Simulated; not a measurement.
**Simulated STM of Ta2NOS MXene, 2 layers, AB**

What would an STM show on Ta2NOS MXene, 2 layers, AB at several biases?

Calculated with an electronic-structure code; plane-wave DFT, PBE-D4, built-in PAW, in the first sound run; inputs show where later runs differ.

## (1) The structure

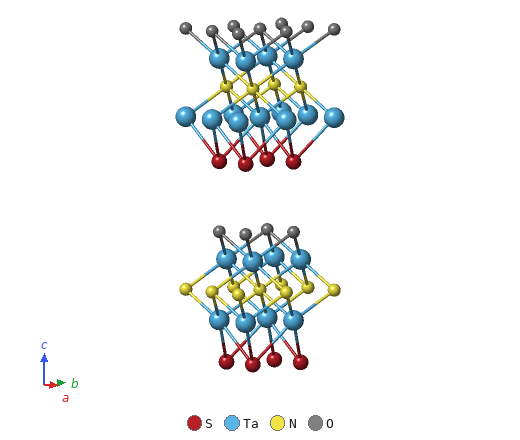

Start, viewed from the side, with the c axis up; sulfur red, tantalum blue, nitrogen yellow, oxygen grey. 2×2×1 cells are drawn. Bonds to atoms that aren't drawn are left out. Some periodic images of atoms are drawn too.

The cell holds 10 atoms: 2 S, 4 Ta, 2 N and 2 O. Cell: a = 3.155 Å, b = 3.155 Å, c = 59.016 Å, α = 90.0°, β = 90.0°, γ = 120.0°. Vacuum lies along c.

## (2) Relaxation

The starting cell is a guess, so the in-plane lattice and the atoms are relaxed first, with the slab cut off from its images along the normal.

File input.yaml:

```yaml
crystal:
  lattice:
    - [3.15458, 0.0, 0.0]
    - [-1.57729, 2.7319464183, 0.0]
    - [0.0, 0.0, 59.01585188]
  atoms:
    - { symbol: S, position: [0.3333333333, 0.6666666667, 0.3812534986] }
    - { symbol: Ta, position: [0.6666666667, 0.3333333333, 0.4122175238], spin: 1.0 }
    - { symbol: "N", position: [0.0, 0.0, 0.4333086915] }
    - { symbol: Ta, position: [0.3333333333, 0.6666666667, 0.4543998591], spin: 1.0 }
    - { symbol: O, position: [0.6666666667, 0.3333333333, 0.4750067151] }
    - { symbol: S, position: [0.6666666667, 0.3333333333, 0.5249932849] }
    - { symbol: Ta, position: [0.0, 0.0, 0.5559573102], spin: -1.0 }
    - { symbol: "N", position: [0.3333333333, 0.6666666667, 0.5770484778] }
    - { symbol: Ta, position: [0.6666666667, 0.3333333333, 0.5981396454], spin: -1.0 }
    - { symbol: O, position: [0.0, 0.0, 0.6187465014] }
  periodic: [true, true, false]
magnetization:
  spin_polarized: true
kpoints:
  mp_grid: { grid: [10, 10, 1] }
hamiltonian:
  xc: pbe
  dispersion: d4
scf:
  occupations: { method: fermi_dirac, width: 0.05 }
  convergence: { dr2_threshold: 1.0e-09 }
relax:
  f_tol: 0.015
  max_steps: 90
  cell: {}
output:
  write_potential: true
  write_density: true
  volumetric_format: npy
```

Launch:

```
dft run input.yaml --threads 4 --pin off --max-ram 6144MiB --backend cpu --events-out ev --progress --plain --runs-dir out
```

Numbers of over 12 decimals in the logs are rounded to 6 here.

The log of the run:

```text
Warning: relax.cell: scf.convergence.dr2_threshold = 1e-9 eV is looser than the 1.73381999646e-10 eV advised for a relaxation that steers and ends on the stress (1e-10 eV for each atom of the cell: 10, times the square of relax.cell.stress_2d_tol = 0.05 N/m over 24.0 Å (the atoms' height at the walk's start and 5 Å past either face), 2.082e-2 GPa, over a crystal's default 0.05). What an SCF threshold leaves in a stress goes as its square root, and in the free energy as the threshold itself, and one threshold admits the most on a small cell: [figures from the program's tests cut] Set scf.convergence.dr2_threshold to 1.73381999646e-10 eV or tighter. [rest of the remark cut]
Engine: dft, aarch64-unknown-linux-gnu
Pseudopotentials: kind: paw
Pseudopotential: S, paw, valence charge 6, recommended cutoff 420 eV (normal), S.paw
Pseudopotential: Ta, paw, valence charge 13, recommended cutoff 420 eV (normal), Ta.paw
Pseudopotential: N, paw, valence charge 5, recommended cutoff 420 eV (normal), N.paw
Pseudopotential: O, paw, valence charge 6, recommended cutoff 420 eV (normal), O.paw
Functional definition: PBE
  parameter kappa = 0.804
  parameter beta = 0.066725
  exchange = pbe_x(kappa = kappa, mu = beta*pi^2/3)
  correlation = pbe_c(beta = beta)
Crystal: 10 atoms, lattice volume = 508.607 Å³
Basis set: ecut = 420 eV, 9845 PW (Γ), exchange–correlation on 48×48×800 points (8 copies of the dense FFT grid, shifted against one another)
Bands: 55, of which v1, the nominal top of the filled ones, is band 43 counted from 1 (42 counted from 0)
Symmetry: 6 space group operations
Space group: P3m1 (ITA 156), of the structure as read, at distance tolerance 8.0e-5 Å
Magnetic group: BNS 156.49 (UNI 1279), of the structure as read, at distance tolerance 8.0e-5 Å
k-points: 14 of 100 (time reversal used)
Non-local potential: S, projectors of the file, l = 0: 2, l = 1: 2, l = 2: 2
Non-local potential: Ta, projectors of the file, l = 0: 3, l = 1: 2, l = 2: 2, l = 3: 1
Non-local potential: N, projectors of the file, l = 0: 2, l = 1: 2, l = 2: 1
Non-local potential: O, projectors of the file, l = 0: 2, l = 1: 2, l = 2: 1
PAW form: soft (Blöchl's): semilocal exchange-correlation on the pseudo side does not see the compensation charge
PAW one-centre angular grid: S, 110 points (default); XC on 64 Gauss nodes
PAW one-centre angular grid: Ta, 590 points (default); XC on 64 Gauss nodes
PAW one-centre angular grid: N, 110 points (default); XC on 64 Gauss nodes
PAW one-centre angular grid: O, 110 points (default); XC on 64 Gauss nodes
Initial density: superposition of atomic densities (neutral atoms: chi_scale 0, normalization atom)
Starting moments: Σ|m| = 4 μB on 4 of 10 sites
Starting magnetic order: compensated ferrimagnet; no operation exchanges its spin sublattices
Initial wavefunctions: pseudopotential atomic-orbital guess
Functional: x = pbe(κ = 0.804, μ = 0.219515), c = pbe(β = 0.066725)
SCF iter   1: F=—  HF=-43452.288011 eV  |F-HF|=—  |Δ(HF+E_count)|=         —  Δρ=3.32e-2 (↑3.32e-2 ↓3.32e-2)  dr2=2.70e1  dr2_m=2.79e-1  M=-0.000 μB ∫|m|=1.626 μB  β_m=0.30  ethr=3.10e-3  ⟨swp⟩=12.0  Hψ=10404  notcnv=0  defer=36
Mixer restart at iter 1: flushing history
preconditioner: auto → LDOS  [metal: Δε(μ)=0.011 eV  Ē_g=10.540 eV  σ=0.050 eV  W_gap=0.05  n_scr=38 (ndim 8)  ℏωp=12.1 eV  f_vac=0.706  D(μ)=4.24/eV (n_scr^D=22)]
spin=Collinear: LDOS preconditioning applied to the charge; magnetization (m = ρ↑ − ρ↓) channel mixes plain (no charge-response kernel on spin).
SCF iter   2: F=—  HF=-43447.904094 eV  |F-HF|=—  |Δ(HF+E_count)|=    4.38e0  Δρ=1.91e-2 (↑1.91e-2 ↓1.91e-2)  dr2=9.11e0  dr2_m=1.76e-1  M=0.000 μB ∫|m|=1.340 μB  β_m=0.50  ethr=3.10e-3  ⟨swp⟩=4.2  Hψ=3541  notcnv=0  defer=95
SCF iter   3: F=—  HF=-43446.132259 eV  |F-HF|=—  |Δ(HF+E_count)|=    1.77e0  Δρ=5.08e-3 (↑5.07e-3 ↓5.08e-3)  dr2=3.79e-1  dr2_m=3.53e-2  M=0.011 μB ∫|m|=0.740 μB  β_m=0.63  ethr=3.10e-3  ⟨swp⟩=5.4  Hψ=4298  notcnv=0  defer=70
SCF iter   4: F=—  HF=-43446.234366 eV  |F-HF|=—  |Δ(HF+E_count)|=   1.02e-1  Δρ=1.72e-3 (↑1.69e-3 ↓1.72e-3)  dr2=4.03e-2  dr2_m=8.03e-3  M=-0.001 μB ∫|m|=0.419 μB  β_m=0.64  ethr=4.41e-4  ⟨swp⟩=4.2  Hψ=3237  notcnv=0  defer=64
SCF iter   5: F=—  HF=-43446.269920 eV  |F-HF|=—  |Δ(HF+E_count)|=         —  Δρ=1.10e-3 (↑1.06e-3 ↓1.10e-3)  dr2=1.74e-3  dr2_m=5.12e-3  M=-0.003 μB ∫|m|=0.151 μB  β_m=0.64  ethr=4.69e-5  ⟨swp⟩=3.6  Hψ=3915  notcnv=0  defer=67
SCF iter   6: F=—  HF=-43446.272048 eV  |F-HF|=—  |Δ(HF+E_count)|=   2.13e-3  Δρ=5.05e-4 (↑4.96e-4 ↓5.05e-4)  dr2=3.19e-4  dr2_m=1.11e-3  M=-0.002 μB ∫|m|=0.079 μB  β_m=0.82  ethr=2.03e-6  ⟨swp⟩=3.6  Hψ=3739  notcnv=0  defer=67
SCF iter   7: F=—  HF=-43446.272915 eV  |F-HF|=—  |Δ(HF+E_count)|=   8.67e-4  Δρ=1.09e-4 (↑1.04e-4 ↓1.09e-4)  dr2=1.73e-4  dr2_m=3.99e-5  M=-0.001 μB ∫|m|=0.016 μB  β_m=0.78  ethr=3.71e-7  ⟨swp⟩=3.4  Hψ=3686  notcnv=0  defer=69
SCF iter   8: F=—  HF=-43446.272929 eV  |F-HF|=—  |Δ(HF+E_count)|=   1.42e-5  Δρ=3.25e-5 (↑3.08e-5 ↓3.25e-5)  dr2=4.55e-6  dr2_m=3.68e-6  M=-0.000 μB ∫|m|=0.005 μB  β_m=0.84  ethr=2.02e-7  ⟨swp⟩=3.6  Hψ=3324  notcnv=0  defer=69
SCF iter   9: F=—  HF=-43446.272949 eV  |F-HF|=—  |Δ(HF+E_count)|=   2.04e-5  Δρ=9.58e-6 (↑9.58e-6 ↓8.43e-6)  dr2=1.14e-6  dr2_m=1.94e-7  M=-0.000 μB ∫|m|=0.001 μB  β_m=0.79  ethr=5.29e-9  ⟨swp⟩=3.9  Hψ=3964  notcnv=0  defer=69
SCF iter  10: F=—  HF=-43446.272950 eV  |F-HF|=—  |Δ(HF+E_count)|=   6.49e-8  Δρ=2.30e-6 (↑2.06e-6 ↓2.30e-6)  dr2=3.84e-8  dr2_m=1.51e-8  M=-0.000 μB ∫|m|=0.000 μB  β_m=0.82  ethr=1.33e-9  ⟨swp⟩=3.4  Hψ=3334  notcnv=0  defer=69
SCF iter  11: F=—  HF=-43446.272950 eV  |F-HF|=—  |Δ(HF+E_count)|=   1.21e-7  Δρ=6.86e-7 (↑6.86e-7 ↓5.51e-7)  dr2=4.92e-9  dr2_m=8.11e-10  M=-0.000 μB ∫|m|=0.000 μB  β_m=0.79  ethr=4.46e-11  ⟨swp⟩=3.2  Hψ=3606  notcnv=0  defer=69
SCF iter  12: F=—  HF=-43446.272950 eV  |F-HF|=—  |Δ(HF+E_count)|=   2.24e-8  Δρ=2.44e-7 (↑2.08e-7 ↓2.44e-7)  dr2=6.49e-10  dr2_m=1.54e-10  M=-0.000 μB ∫|m|=0.000 μB  β_m=0.80  ethr=5.72e-12  ⟨swp⟩=3.5  Hψ=3582  notcnv=0  defer=69
SCF iter  13: F=-43446.272950 eV  HF=-43446.272950 eV  |F-HF|=2.84e-10  |Δ(HF+E_count)|=   2.60e-9  Δρ=8.33e-8 (↑8.33e-8 ↓7.80e-8)  dr2=9.03e-11  dr2_m=2.06e-11  M=-0.000 μB ∫|m|=0.000 μB  ethr=1.00e-12  ⟨swp⟩=9.7  Hψ=12797  notcnv=0
[...]
relax step   8: F+E_penalty+E_count = -43447.48661780 eV  Δ(F+E_penalty+E_count) = +1.167e-4 eV  max|allowed force component| = 1.200e-3 eV/Å  Δτ_max = 0.0006 Å  P = +0.014 N/m  Ω = 522.533 Å³  energy of the carried Pulay correction = -1.411e-4 eV  fix = [c, alpha, beta]  reactions: c +0.000 N/m  (6 SCF iters, accepted)
iter 1 solved again at ethr=3.49e-7 eV; its pass at ethr=3.10e-3 eV (dr2=3.00e-4 eV) is discarded
SCF iter   1: F=—  HF=-43447.486627 eV  |F-HF|=—  |Δ(HF+E_count)|=         —  Δρ=1.08e-5 (↑1.08e-5 ↓1.08e-5)  dr2=5.99e-8  dr2_m=4.08e-11  M=0.000 μB ∫|m|=0.000 μB  β_m=0.65  ethr=3.49e-7  ⟨swp⟩=6.9  Hψ=18804  notcnv=0
eigensolver tolerance schedule: the retry pair's looser diagonalisation over-reported the residual by 5015.62 of it (diagonalisation noise at 1.30 of the residual, at the tolerance the schedule requests for it); recorded, not acted on — ethr = c·dr2/N_el stays at c = 1.0e-1
preconditioner: auto → LDOS  [metal: Δε(μ)=0.048 eV  Ē_g=9.808 eV  σ=0.050 eV  W_gap=0.23  n_scr=32 (ndim 8)  ℏωp=11.9 eV  f_vac=0.723  D(μ)=4.40/eV (n_scr^D=22)]
spin=Collinear: LDOS preconditioning applied to the charge; magnetization (m = ρ↑ − ρ↓) channel mixes plain (no charge-response kernel on spin).
SCF iter   2: F=—  HF=-43447.486636 eV  |F-HF|=—  |Δ(HF+E_count)|=   8.97e-6  Δρ=3.81e-6 (↑3.81e-6 ↓3.81e-6)  dr2=1.16e-8  dr2_m=1.22e-11  M=0.000 μB ∫|m|=0.000 μB  β_m=0.58  ethr=6.96e-11  ⟨swp⟩=7.0  Hψ=6908  notcnv=0
SCF iter   3: F=—  HF=-43447.486726 eV  |F-HF|=—  |Δ(HF+E_count)|=   9.06e-5  Δρ=1.57e-6 (↑1.57e-6 ↓1.57e-6)  dr2=1.67e-9  dr2_m=4.94e-12  M=0.000 μB ∫|m|=0.000 μB  β_m=0.69  ethr=1.35e-11  ⟨swp⟩=4.5  Hψ=3586  notcnv=0
SCF iter   4: F=-43447.486767 eV  HF=-43447.486765 eV  |F-HF|=1.22e-6  |Δ(HF+E_count)|=   3.92e-5  Δρ=1.26e-7 (↑1.26e-7 ↓1.26e-7)  dr2=9.96e-11  dr2_m=6.26e-13  M=0.000 μB ∫|m|=0.000 μB  ethr=1.16e-12  ⟨swp⟩=18.2  Hψ=16242  notcnv=0
the starting moments were not kept: the SCF closed with an absolute magnetisation of 2.9e-6 μB, where they sum to 4 μB in size (4 sites). That is at most 0.1 of that sum. Measured as dr2_m measures the in/out step, that magnetisation stands 4.2e-13 eV from none, at or under the dr2_threshold of 1.0e-9 eV: it is no larger than a step whose dr2_m would equal this threshold.
SCF 9 converged in 4 iterations: F = -43447.486767 eV  dr2 = 9.96e-11
relax step   9: F+E_penalty+E_count = -43447.48676668 eV  Δ(F+E_penalty+E_count) = -1.489e-4 eV  max|allowed force component| = 1.204e-3 eV/Å  Δτ_max = 0.0000 Å  P = +0.016 N/m  Ω = 522.533 Å³  fix = [c, alpha, beta]  reactions: c +0.000 N/m  stress off target by 1.56e-2 N/m on what of the cell is left free  SCF on the basis re-selected at this cell (its energy is not comparable with the rows above)  (4 SCF iters)
basis re-selected at this cell: Δ(F+E_penalty+E_count) = -1.489e-4 eV, ΔP = +0.001 N/m vs the last step (what re-selecting the basis moved, of the pressure what is left beyond the Pulay correction that the steps carried, after the strain that the cell walked since its last selection, with what the two solves' SCF thresholds leave and, on support functions, any second-order correction that the steps lacked; it is no m [...]
WARN: The output density's exchange-correlation potential varies sharply where the density is thin. Do not read a vacuum level from v_tot or v_xc, or from such a field of the output density. On a cell that repeats whose density bears no net charge and no dipole along the vacuum's axis use v_es (v_loc + v_h of the components); under efield.dipole_correction with no amplitude use v_es + v_field, which holds any externa [...]
SCF converged after 4 iterations
Magnetization: 0.0000 μB (43.0000 up, 43.0000 down)
Absolute magnetization: 0.0000 μB (∫|ρ↑−ρ↓|, with the PAW one-centre terms)
Spin contamination: 0.0000 ħ² per cell (⟨S²⟩ above its minimum at these occupations)
Per-site moments (μB) at R_I (Å): [(1.33476628306717e-8, 1.012632), (-2.2329087802042632e-7, 0.917430), (1.1069869615040862e-7, 0.887930), (-2.8887222774410034e-7, 0.874410), (-2.6645092878856333e-8, 0.874410), (-8.6413009684325e-9, 1.012380), (2.3988449124083215e-7, 0.917472), (-1.2312022850973645e-7, 0.888050), (3.1487993385800885e-7, 0.874767), (3.67099303033767e-8, 0.874767)]
Free energy (F): -43447.486767 eV
Harris-Foulkes:  -43447.486765 eV  (|F-HF|=1.22e-6)
Internal energy: -43447.454643 eV  (E = F + TS)
E sigma→0 (E₀):  -43447.470705 eV
Entropy (-TS):   -0.032124 eV (-3.212 meV/atom)
Fermi energy:    -5.036254 eV
--- Per-component energies (eV) ---
  E_band       = -2253.772519
  E_kinetic    = 2298.437201
  E_local      = -732594.771451  (includes V_loc(G=0)·N_el)
  E_nonlocal   = 301.565864
  E_hartree    = 364825.691693
  E_xc         = -1340.047503
  E_vxc        = -1337.896448  (∫ρ·V_xc dr)
  E_paw        = -35358.385056  (= ΣΔE_a)
  E_vpaw       = -572.499932  (= ΣTr[D̂ρ^β])
  E_aug_tail   = 0.005733  (compensation charges beyond the density's cutoff)
  E_ewald      = 358422.484995
  E_disp       = -2.436118  (pairwise vdW)
  E_smearing   = -0.032124  (= −TS)
  E_closure    = -0.000000  (closes the sum)
  Σ components = -43447.486767   (vs F -43447.486767, Δ=0.00e0)
--- Forces (eV/Å), atoms counted from 1 ---
  atom   1  S     -0.00000000     0.00000000    -0.00079256
  atom   2  Ta    -0.00000000    -0.00000000     0.00109203
  atom   3  N     -0.00000000     0.00000000    -0.00026371
  atom   4  Ta     0.00000000    -0.00000000    -0.00103679
  atom   5  O      0.00000000    -0.00000000     0.00120529
  atom   6  S      0.00000000     0.00000000    -0.00113890
  atom   7  Ta    -0.00000000    -0.00000000     0.00093380
  atom   8  N      0.00000000    -0.00000000    -0.00022155
  atom   9  Ta     0.00000000    -0.00000000    -0.00066950
  atom  10  O      0.00000000    -0.00000000     0.00090172
  max |Σ_I F_I| component: 9.84e-6 eV/Å
--- 2D stress c σ (N/m, compression-positive) ---
        0.015624      -0.000000      -0.000000
       -0.000000       0.015624      -0.000000
       -0.000000      -0.000000       0.000000
  P = ½ c Tr σ = 0.0156 N/m
--- Band table (eV; the first three rows and the last of 28) ---
  k-point 0 ↑: bands = [... 39 lower, -6.7235, -6.2145, -6.2145, -6.2136, -6.2136, -5.6757, -5.6279, -4.1061, ... 8 higher]
  k-point 1 ↑: bands = [... 39 lower, -7.0969, -6.2924, -6.2737, -5.6840, -5.6760, -5.3325, -5.2784, -3.9891, ... 8 higher]
  k-point 2 ↑: bands = [... 39 lower, -7.3422, -6.8701, -6.7853, -5.0542, -5.0456, -4.7849, -4.7318, -3.8436, ... 8 higher]
  k-point 13 ↓: bands = [... 39 lower, -8.7862, -5.6224, -5.6025, -4.9902, -4.9699, -4.1238, -4.1110, -2.8991, ... 8 higher]
  the weakly bound empty levels are not read free of the cell's end (no_gap_told)
--- Relaxed structure (7 steps of the walk, 7 accepted, 2 SCFs on fresh bases) ---
  F+E_penalty+E_count = -43447.48676668 eV   max|allowed force component| = 1.204e-3 eV/Å   (the final SCF, on the basis selected at the relaxed cell)
  cell:  # Å, volume = 522.5333 Å³
    - [3.197476, 0, 0]
    - [-1.598738, 2.769096, 0]
    - [0, 0, 59.01585188]
  atoms:
    - { symbol: S, position: [0.333333, 0.666667, 0.387379] }
    - { symbol: Ta, position: [0.666667, 0.333333, 0.414798] }
    - { symbol: N, position: [-1.7763568395198526e-17, -2.2204460492583565e-17, 0.435816] }
    - { symbol: Ta, position: [0.333333, 0.666667, 0.454574] }
    - { symbol: O, position: [0.666667, 0.333333, 0.472228] }
    - { symbol: S, position: [0.666667, 0.333333, 0.527676] }
    - { symbol: Ta, position: [-1.7763568395198055e-17, -2.2204460492583956e-17, 0.555079] }
    - { symbol: N, position: [0.333333, 0.666667, 0.576100] }
    - { symbol: Ta, position: [0.666667, 0.333333, 0.594868] }
    - { symbol: O, position: [-1.7763568395198055e-17, -2.2204460492583956e-17, 0.612552] }
```

Elapsed: 3.4 min, on 4 threads of Arm Neoverse V2, shared host; peak memory 1.5 GiB; 13 min of CPU time.

Relaxation path:

```csv
step,energy less that of the first step (eV),largest force component (eV/Å),volume (Å³)
1,0.0000,2.6427,508.61
2,-1.0373,0.7393,509.15
3,-1.1076,1.0995,530.42
4,-1.2020,0.1722,522.35
5,-1.2035,0.1051,522.22
6,-1.2043,0.0079,522.29
7*,-1.2138,0.0078,522.29
8,-1.2137,0.0012,522.53
9*,-1.2138,0.0012,522.53
```

Relaxation steps marked * repeat the geometry before them on a plane-wave basis chosen anew for their cell, so energy and pressure can jump there.

Forces are held to the 6 operations that the run works with; a distortion that breaks them can't arise in this run.

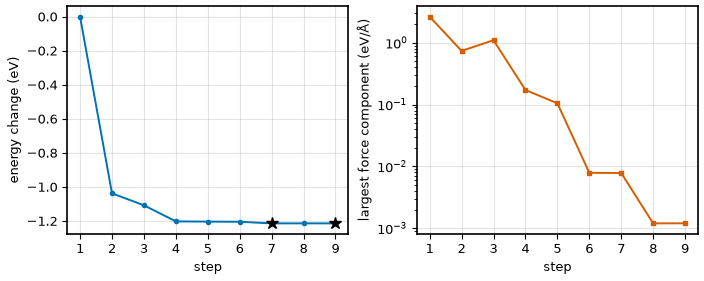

Energy and largest force along the relaxation. Stars mark steps on a basis chosen anew.

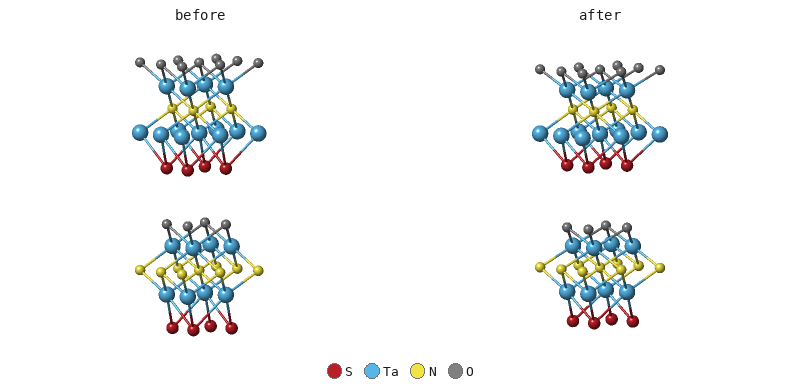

The structure before and after the relaxation, drawn at the same scale. Bonds to atoms that aren't drawn are left out.

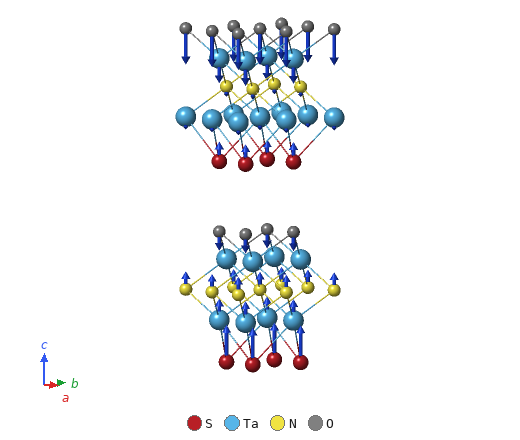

Displacements in the relaxation, exaggerated, measured against the changing cell; the longest in the cell stands for 0.37 Å. Bonds to atoms that aren't drawn are left out. 2×2×1 cells are drawn. Some periodic images of atoms are drawn too.

```csv
cell as run,before,after,change
a (Å),3.155,3.197,+1.4 %
b (Å),3.155,3.197,+1.4 %
```

The atoms that moved most (Å, along periodic axes as changes of fractional coordinates times the final cell, across vacuum about the mean position):

```csv
atom,dx,dy,dz,length
O10,0.000,0.000,-0.366,0.366
S1,0.000,0.000,0.361,0.361
Ta9,0.000,0.000,-0.193,0.193
O5,0.000,0.000,-0.164,0.164
S6,0.000,0.000,0.158,0.158
Ta2,0.000,0.000,0.152,0.152
N3,0.000,0.000,0.148,0.148
N8,0.000,0.000,-0.056,0.056
```

Final coordinates:

```cif
data_structure
_symmetry_space_group_name_H-M 'P 1'
_symmetry_Int_Tables_number 1
_cell_length_a 3.1975
_cell_length_b 3.1975
_cell_length_c 59.0159
_cell_angle_alpha 90.000
_cell_angle_beta 90.000
_cell_angle_gamma 120.000
_cell_volume 522.53
loop_
_atom_site_label
_atom_site_type_symbol
_atom_site_fract_x
_atom_site_fract_y
_atom_site_fract_z
_atom_site_occupancy
S1 S 0.33333 0.66667 0.38738 1
Ta2 Ta 0.66667 0.33333 0.41480 1
N3 N 0.00000 0.00000 0.43582 1
Ta4 Ta 0.33333 0.66667 0.45457 1
O5 O 0.66667 0.33333 0.47223 1
S6 S 0.66667 0.33333 0.52768 1
Ta7 Ta 0.00000 0.00000 0.55508 1
N8 N 0.33333 0.66667 0.57610 1
Ta9 Ta 0.66667 0.33333 0.59487 1
O10 O 0.00000 0.00000 0.61255 1
```

This step gave:

```yaml
energy_at_zero_smearing: -43447.4707 eV
```

The lattice constant a goes from 3.155 to 3.197 Å.

[end of part 1 of 3]

[Logs are printed without paths, hosts, clocks, repeated set-up lines and the standing remarks that a program may print on its own settings, such as how far it seeks lower states.]

[Hosts, paths, dates, database ids (printed as entryN), source tags and the programs' standing remarks are cut or masked in the printed files.]
